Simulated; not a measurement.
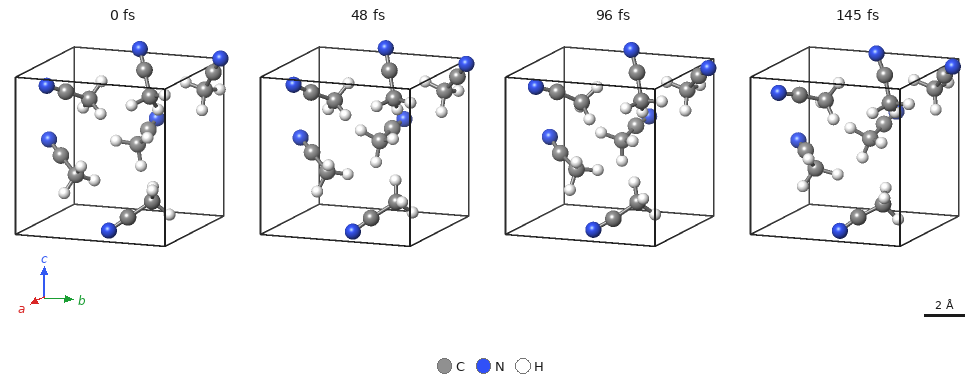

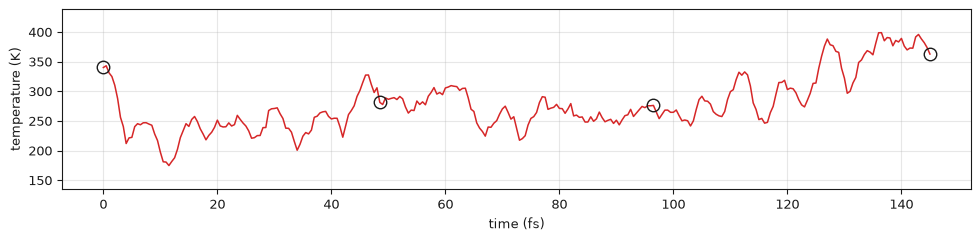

First-principles dynamics of a periodic cell with 6 CH3CN at 0.784 g/cm³, 145 fs long. Frames and the history of the run. Style: ball-and-stick. Shown: the simulation cell, slightly off an axis.

All numbers below come from DFT PBE-D3(BJ), scalar-relativistic, plane waves, PAW. Settings: plane-wave cutoff 420 eV; k-point mesh 1 × 1 × 1; Fermi-Dirac smearing 0.02 eV; low-accuracy preset; Langevin thermostat (NVT); set temperature 350 K; time step 0.5 fs; H given the mass 2.014 u; friction 0.02 per fs.

> What do the frames and curves show?

The mean temperature in the second half is 298 K (standard deviation 49 K). The potential energy still changes at the end, so equilibrium isn't shown. The potential energy in the second half lies on average 31.9 meV per atom above the first frame. Root-mean-square distances from the starting positions over the second half, with the common drift of all atoms taken out: H 0.54 Å, N 0.46 Å, C 0.38 Å. The heavy atoms stay within a fraction of a molecule's size of their starting places; so short a run doesn't tell a liquid from a solid.

Limits of the set-up: the program's low-accuracy preset was used; masses were changed (H 2.014 u), which shifts the vibrations; the periodic images lie only 8.1 Å apart, so the values are limited by the cell's size.

Timing: the PBE-D3(BJ) dynamics run behind this (36 atoms in its input) needed 21 min (wall time) on one thread of Arm Neoverse N1, with a peak memory of 0.5 GiB. Command: `dft run input.yaml --threads 1 --pin off --max-ram 3072MiB --backend cpu --events-out ev --progress --plain --runs-dir out`. The host was shared, and the program was a development build.
